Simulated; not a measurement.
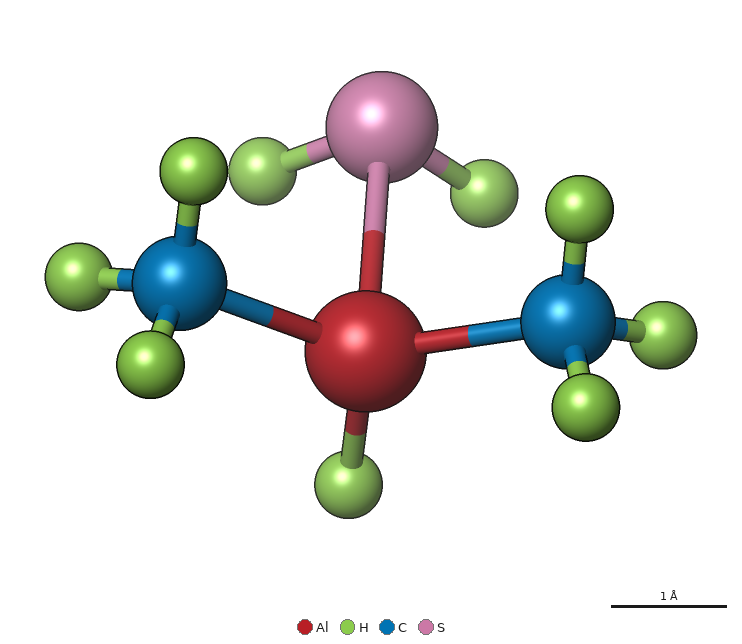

The picture shows a molecular structure as a ball-and-stick model. Every bond is drawn as one stick, whatever its order.

The computed structure is the end point of a PBE0-D4/def2-TZVP optimisation.

Identify the structure.

It has 13 atoms: 2 carbon, 9 hydrogen, 1 aluminium and 1 sulfur (C2H9AlS). This geometry has Cs symmetry. Coordination: 1 Al tetrahedral; 2 C tetrahedral; 1 S trigonal pyramidal.

More results for the same structure follow; atom numbers are the same in all pictures, views and colours differ.

Vibrations

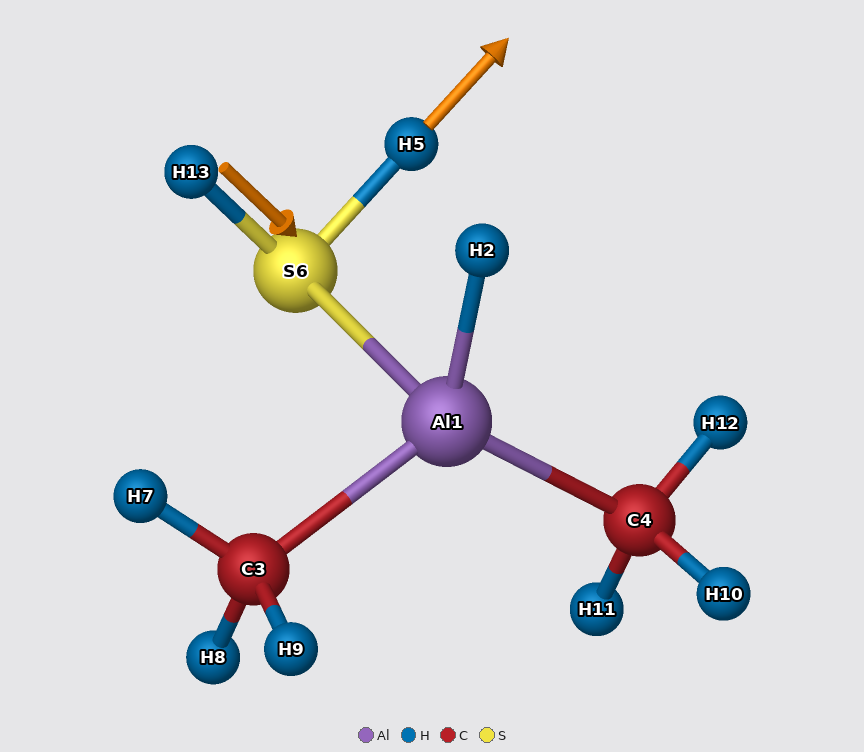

The arrows show one normal mode. Harmonic vibrations computed with RKS PBE0-D4/def2-TZVP at a stationary point of the same level.

Describe the motion.

Mostly out-of-phase stretching of 2 S–H bonds.

Estimate its harmonic wavenumber.

2726 cm⁻¹; it is mode 27 of 33 counted from the lowest.

Charges

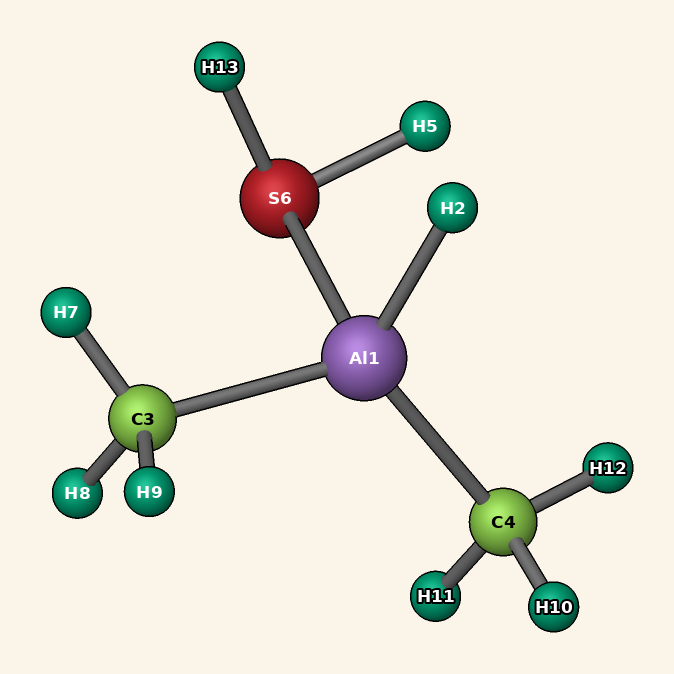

The questions are on Mulliken charges. Level of theory: RKS PBE0-D4/def2-TZVP.

Which atom carries the highest charge (most positive or least negative)?

Al1 (0.39 e).

And the lowest?

C3, C4 (−0.63 e).

List the Mulliken charges.

```tsv
atom	value (e)
Al1	0.39
H2	−0.13
C3	−0.63
C4	−0.63
H5	0.21
S6	−0.19
H7	0.12
H8	0.13
H9	0.13
H10	0.13
H11	0.13
H12	0.12
H13	0.21
```

Thermal motion

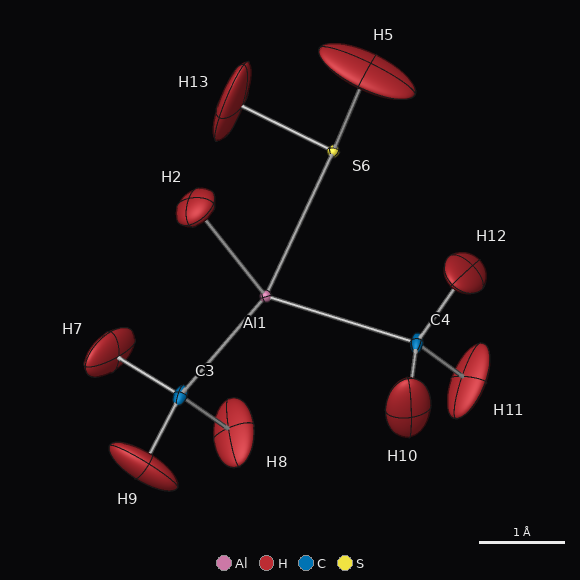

Displacement ellipsoids at the 50 % level, from the internal vibrations of the free molecule (harmonic, no overall translation or rotation; no half-axis is drawn under 0.075 Å). Vibrations computed with RKS PBE0-D4/def2-TZVP. Temperature: 100 K.

Give the displacement parameters, one line for each set of equivalent atoms.

| atom | U_eq (Å²) | rms amplitudes (Å) |
| --- | --- | --- |
| Al1 | 0.0019 | 0.040, 0.043, 0.047 |
| H2 | 0.0242 | 0.102, 0.166, 0.186 |
| C3, C4 | 0.0044 | 0.035, 0.054, 0.095 |
| H5, H13 | 0.0728 | 0.085, 0.219, 0.404 |
| S6 | 0.0017 | 0.018, 0.045, 0.052 |
| H7, H12 | 0.0437 | 0.090, 0.177, 0.303 |
| H8, H11 | 0.0458 | 0.081, 0.176, 0.316 |
| H9, H10 | 0.0457 | 0.110, 0.177, 0.306 |

Electronic properties

Method: RKS PBE0-D4/def2-TZVPP.

Predict the main results.

- HOMO energy (Kohn–Sham orbital): −7.25 eV
- LUMO energy (Kohn–Sham orbital): −0.48 eV
- HOMO–LUMO gap: 6.77 eV
- dispersion correction: −20.8 kJ/mol

Mulliken values depend strongly on the basis set and can even reverse the polarity of a bond.

Wall time of the runs with 13 atoms in the input: PBE0-D4/def2-TZVPP, 3.5 s; PBE0-D4/def2-TZVP, 65 s; PBE0-D4/def2-TZVP vibrational analysis, 2.6 min. They ran on 4 threads of Arm Neoverse V1. Launch command: `dft run in.yaml --threads 4 --pin off --events-out ev --progress --plain --max-ram 9574MiB`. The times give a sense of scale, and aren't a controlled comparison. The hosts were shared, and the program was a development build.
